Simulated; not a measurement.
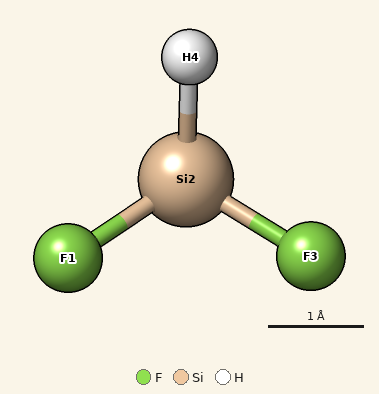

Fig. 1: The starting structure (ball-and-stick view, seen on its broad side; atoms are numbered from 1 in the order of the input).

# Geometry relaxation, with input and output: SiHF₂

The run: geometry relaxation of SiHF₂, multiplicity 2. Method and program: wB97X-V/def2-SVP, UKS.

Figures and captions count atoms from 1; the log counts them from 0 in places.

Input
```yaml
crystal:
  periodic: [false, false, false]
  atoms:
    - {symbol: F, position_ang: [0.971900, -1.046400, 1.729500]}
    - {symbol: Si, position_ang: [1.061800, -0.320500, 0.314000]}
    - {symbol: F, position_ang: [1.618700, -1.392500, -0.725000]}
    - {symbol: H, position_ang: [2.081000, 0.748800, 0.431800]}
basis:
  gaussian:
    orbitals: def2-SVP
magnetization:
  spin_polarized: true
  initial_magnetization: 1
hamiltonian:
  xc: {name: wB97X-V}
relax: {}
```

Launched with:
```bash
dft run in.yaml --threads 1 --pin off --max-ram 3480MiB --events-out events.jsonl --progress --plain --runs-dir runs
```

What the program printed
```
The last accepted step is kept in runs//last_step.txt (removed where the run ends without a failure and the disk answers)
Functional definition: wB97X-V
  name "wB97X-V"
  parameter omega = 0.3/bohr
  parameter cx = 0.167
  parameter cx1 = 0.603
  parameter cx2 = 1.194
  parameter css0 = 0.556
  parameter css1 = -0.257
  parameter cos0 = 1.219
  parameter cos1 = -1.850
  parameter b = 6.0
  parameter c = 0.01
  exchange = spin_sum(e_x_unif_sr(omega)*poly(b97_u_x, 1 - cx, cx1, cx2)) + cx*exact_x_sr(omega) + exact_x_lr(omega)
  correlation = spin_sum(e_c_pw_same_spin*poly(b97_u_same, css0, css1))
      + integral(e_c_pw_opposite_spin*poly(b97_u_opposite, cos0, cos1)) + vv10(b, c)
501 factors; integrals over basis functions are off by at most 3.0e-4 eV
168 factors; integrals over basis functions are off by at most 7.5e-7 eV
mean field evaluation 1: about -13316.4593 eV, gradient 2.7e1 eV
mean field evaluation 2: about -13316.3850 eV, gradient 3.0e1 eV
mean field evaluation 4: about -13318.9228 eV, gradient 3.4e-1 eV
mean field evaluation 8: about -13318.9278 eV, gradient 9.1e-3 eV
mean field -13318.92778282 eV, -489.4615681250 hartree, gradient 8.3e-5 eV, S^2 0.751674; 0 other end points of the search recorded, 0 dependent functions left out
the calculation of the forces begins
reference -13318.92778253 eV, -489.4615681145 hartree; 17, 16 occupied and 34, 35 virtual orbitals, 501 factors
relax step   1: F+E_penalty+E_count = -13318.92778282 eV  Δ(F+E_penalty+E_count) = +0.000e0 eV  max|allowed force component| = 9.328e-1 eV/Å  Δτ_max = 0.0000 Å  (25 SCF iters, accepted)
these checks for a lower state are left out or cut short: starts, cluster_reference, orbital_swaps, neighbouring_geometries, increment
501 factors; integrals over basis functions are off by at most 3.1e-4 eV
168 factors; integrals over basis functions are off by at most 7.7e-7 eV
mean field evaluation 16: about -13318.9432 eV, gradient 1.1e0 eV
mean field -13318.95036651 eV, -489.4623980604 hartree, gradient 3.3e-5 eV, S^2 0.751706; 0 other end points of the search recorded, 0 dependent functions left out
the calculation of the forces begins
reference -13318.95036622 eV, -489.4623980499 hartree; 17, 16 occupied and 34, 35 virtual orbitals, 501 factors
relax step   2: F+E_penalty+E_count = -13318.95036651 eV  Δ(F+E_penalty+E_count) = -2.258e-2 eV  max|allowed force component| = 5.926e-1 eV/Å  Δτ_max = 0.0221 Å  (26 SCF iters, accepted)
these checks for a lower state are left out or cut short: starts, cluster_reference, orbital_swaps, neighbouring_geometries, increment
501 factors; integrals over basis functions are off by at most 3.2e-4 eV
168 factors; integrals over basis functions are off by at most 8.1e-7 eV
mean field -13318.94325327 eV, -489.4621366538 hartree, gradient 3.3e-5 eV, S^2 0.752148; 0 other end points of the search recorded, 0 dependent functions left out
the calculation of the forces begins
reference -13318.94325292 eV, -489.4621366408 hartree; 17, 16 occupied and 34, 35 virtual orbitals, 501 factors
relax step   3: F+E_penalty+E_count = -13318.94325327 eV  Δ(F+E_penalty+E_count) = +7.113e-3 eV  max|allowed force component| = 6.774e-1 eV/Å  Δτ_max = 0.0418 Å  (29 SCF iters, rejected (line search))
these checks for a lower state are left out or cut short: starts, cluster_reference, orbital_swaps, neighbouring_geometries, increment
501 factors; integrals over basis functions are off by at most 3.2e-4 eV
168 factors; integrals over basis functions are off by at most 7.8e-7 eV
mean field -13318.95901253 eV, -489.4627157956 hartree, gradient 3.5e-5 eV, S^2 0.751796; 0 other end points of the search recorded, 0 dependent functions left out
the calculation of the forces begins
reference -13318.95901222 eV, -489.4627157845 hartree; 17, 16 occupied and 34, 35 virtual orbitals, 501 factors
relax step   4: F+E_penalty+E_count = -13318.95901253 eV  Δ(F+E_penalty+E_count) = -8.646e-3 eV  max|allowed force component| = 4.361e-2 eV/Å  Δτ_max = 0.0098 Å  (26 SCF iters, accepted)
these checks for a lower state are left out or cut short: starts, cluster_reference, orbital_swaps, neighbouring_geometries, increment
501 factors; integrals over basis functions are off by at most 3.2e-4 eV
168 factors; integrals over basis functions are off by at most 7.8e-7 eV
mean field evaluation 32: about -13318.9591 eV, gradient 1.2e-1 eV
mean field -13318.95915503 eV, -489.4627210326 hartree, gradient 8.7e-5 eV, S^2 0.751787; 0 other end points of the search recorded, 0 dependent functions left out
the calculation of the forces begins
reference -13318.95915473 eV, -489.4627210215 hartree; 17, 16 occupied and 34, 35 virtual orbitals, 501 factors
relax step   5: F+E_penalty+E_count = -13318.95915503 eV  Δ(F+E_penalty+E_count) = -1.425e-4 eV  max|allowed force component| = 8.623e-3 eV/Å  Δτ_max = 0.0027 Å  (21 SCF iters, accepted)
```

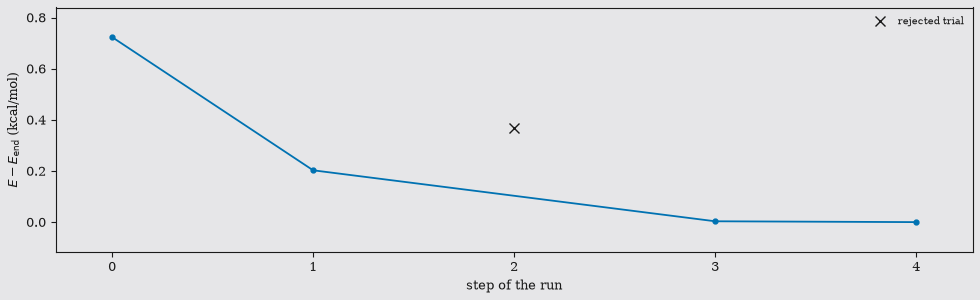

Fig. 2: Progress of the relaxation, step by step (the first geometry is step 0 here and step 1 in the log).

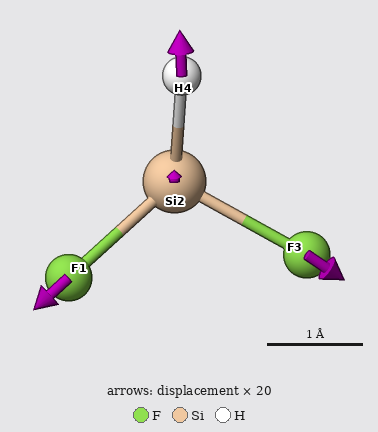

Fig. 3: The starting structure with the displacements as pink arrows, magnified 20 times (ball-and-stick view, seen at a tilt). The two geometries are laid on each other by the best rigid fit. The largest moves after the best rigid fit, 0.026 Å, are those of F1, F3 and H4. By element the largest moves are F 0.026 Å, H 0.025 Å, Si 0.007 Å. Among the contacts that change: F1–Si2 1.593 → 1.620 Å, Si2–H4 1.482 → 1.499 Å. Over 4 geometry steps the energy falls by 0.72 kcal/mol. The largest force component goes from 0.93 to 0.0086 eV/Å. The line search rejected the trial step at point 2 (counted from 0) and went back. (Atoms are counted from 1 in the order of the input.)

```
501 factors; integrals over basis functions are off by at most 3.2e-4 eV
168 factors; integrals over basis functions are off by at most 7.8e-7 eV
mean field -13318.95915503 eV, -489.4627210326 hartree, gradient 8.7e-5 eV, S^2 0.751787; 1 other end points of the search recorded, 0 dependent functions left out
the calculation of the forces begins
reference -13318.95915473 eV, -489.4627210215 hartree; 17, 16 occupied and 34, 35 virtual orbitals, 501 factors
Total energy: -13318.95915473 eV, -489.4627210215 hartree
Atom 0 at     0.961664    -1.058843     1.749356 Å, force    -0.000199     0.005859     0.005289 eV/Å
Atom 1 at     1.064169    -0.314277     0.313730 Å, force    -0.005480    -0.008623    -0.000229 eV/Å
Atom 2 at     1.618524    -1.410298    -0.743310 Å, force     0.002783     0.004255    -0.006038 eV/Å
Atom 3 at     2.089044     0.772818     0.430524 Å, force     0.002896    -0.001491     0.000979 eV/Å
Dipole moment:    -0.077665     0.317643    -0.065252 e Å
```

Trajectory as extended XYZ (Å, eV, eV/Å), 5 frames, from step=1 to step=5
```
4
Properties=species:S:1:pos:R:3:forces:R:3 step=1 energy=-13318.92778
F     0.9719   -1.0464    1.7295   -0.1139  -0.4790   0.9328
Si    1.0618   -0.3205    0.3140   -0.3824   0.9103  -0.2310
F     1.6187   -1.3925   -0.7250    0.3185  -0.7092  -0.7095
H     2.0810    0.7488    0.4318    0.1777   0.2778   0.0077
4
Properties=species:S:1:pos:R:3:forces:R:3 step=2 energy=-13318.95037
F     0.9624   -1.0555    1.7396   -0.0161  -0.2528   0.4984
Si    1.0706   -0.3209    0.3164   -0.2604   0.5926  -0.1533
F     1.6146   -1.4045   -0.7357    0.2094  -0.3729  -0.3582
H     2.0858    0.7703    0.4300    0.0671   0.0330   0.0130
4
Properties=species:S:1:pos:R:3:forces:R:3 step=3 energy=-13318.94325 accepted=F
F     0.9738   -1.0640    1.7405   -0.1473   0.1066  -0.0669
Si    1.0330   -0.3069    0.3045    0.6774  -0.0443   0.1850
F     1.6245   -1.4122   -0.7287   -0.1535   0.1098  -0.0430
H     2.1021    0.7725    0.4340   -0.3766  -0.1721  -0.0750
4
Properties=species:S:1:pos:R:3:forces:R:3 step=4 energy=-13318.95901
F     0.9618   -1.0604    1.7472   -0.0038  -0.0010   0.0436
Si    1.0643   -0.3139    0.3137    0.0005   0.0382  -0.0054
F     1.6175   -1.4112   -0.7410    0.0176  -0.0125  -0.0380
H     2.0898    0.7749    0.4304   -0.0143  -0.0247  -0.0003
4
Properties=species:S:1:pos:R:3:forces:R:3 step=5 energy=-13318.95916
F     0.9617   -1.0588    1.7494   -0.0002   0.0059   0.0053
Si    1.0642   -0.3143    0.3137   -0.0055  -0.0086  -0.0002
F     1.6185   -1.4103   -0.7433    0.0028   0.0043  -0.0060
H     2.0890    0.7728    0.4305    0.0029  -0.0015   0.0010
```

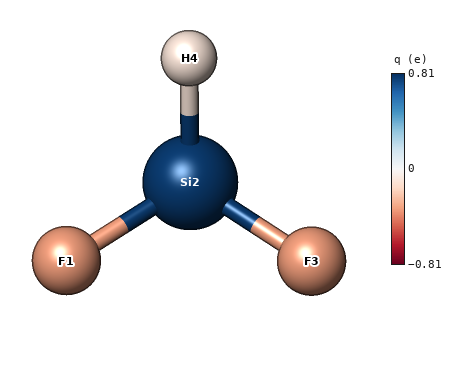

Fig. 4: Mulliken charges, as the colour of each atom (ball-and-stick view, seen on its broad side; atoms are numbered from 1 in the order of the input). By element: F −0.34, Si +0.77 and H −0.10 e.

Summary

- outcome: converged
- total energy: −489.462721 hartree
- basis functions: 51
- largest force: 0.010 eV/Å
- ⟨S²⟩: 0.752
- SCF solution under orbital rotations: stable
- dipole moment: 1.60 D
- hardware: 1 thread of Arm Neoverse V2, 24 GiB of memory available, shared host
- wall time: 26 s
- peak memory: 0.18 GiB
